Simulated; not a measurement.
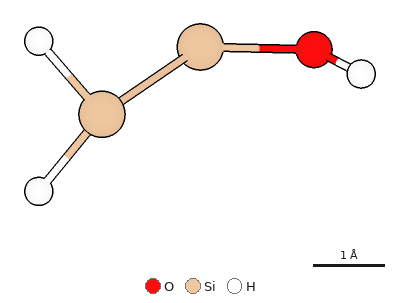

Si2H3O (charge +1), before the relaxation. A ball-and-stick model, seen at a tilt.

The calculation used RKS PBE0-D4/def2-TZVP.

Input file:
```yaml
crystal:
  periodic: [false, false, false]
  atoms:
    - {symbol: O, position_ang: [0.890165, -2.212988, 1.473164]}
    - {symbol: Si, position_ang: [0.592611, -1.646296, -0.009605]}
    - {symbol: Si, position_ang: [-0.219562, 0.593893, -0.404369]}
    - {symbol: H, position_ang: [-1.558705, 0.593491, -1.107746]}
    - {symbol: H, position_ang: [0.733624, 1.398356, -1.260023]}
    - {symbol: H, position_ang: [0.827931, -1.861724, 2.384755]}
basis:
  gaussian: {orbitals: def2-TZVP}
total_charge: 1
hamiltonian: {xc: pbe0, dispersion: d4}
relax: {f_tol: 0.005, max_steps: 200}
```

Command:
```bash
dft run in.yaml --threads 2 --pin off --events-out ev --progress --plain --max-ram 4352MiB
```

**Predict the outcome.**

The largest move after the best rigid fit is that of H6, 0.15 Å. By element the largest moves are H 0.15 Å, Si 0.12 Å, O 0.03 Å. Near-neighbour distances that change, for instance: Si2–Si3 2.415 → 2.448 Å, O1–Si2 1.615 → 1.585 Å, Si3–H4 1.513 → 1.491 Å, O1–H6 0.979 → 0.963 Å. Bond angles that change, for instance: O1–Si2–Si3 122.5° → 116.8°, Si2–Si3–H4 111.9° → 115.6°. The energy falls by 1.06 kcal/mol in 7 geometry steps. Largest force component: 1.2 eV/Å at the start, 0.0048 eV/Å at the end.

History of the run:

```
step  E − E(0), kcal/mol  largest force component, eV/Å
   0                0.00                         1.2371
   1               -0.76                         0.7915
   2               -1.01                         0.2067
   3               -1.03                         0.0425
   4               -1.04                         0.0648
   5               -1.06                         0.0143
   6               -1.06                         0.0105
   7               -1.06                         0.0048
```

Final geometry:

```xyz
6

O     0.8791   -2.1819    1.4641
Si    0.6289   -1.7569   -0.0422
Si   -0.1938    0.5164   -0.4259
H    -1.5480    0.6154   -1.0413
H     0.7197    1.4114   -1.1918
H     0.7802   -1.7396    2.3133
```

After the run, drawn alike:

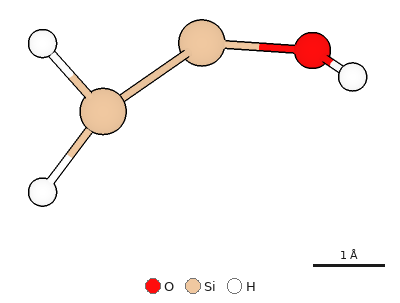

Timing: a run of the PBE0-D4/def2-TZVP calculation behind this (6 atoms in its input) took 15 s of wall time on 2 threads of Intel Xeon Platinum 8259CL. The host was shared, and the program was a development build.
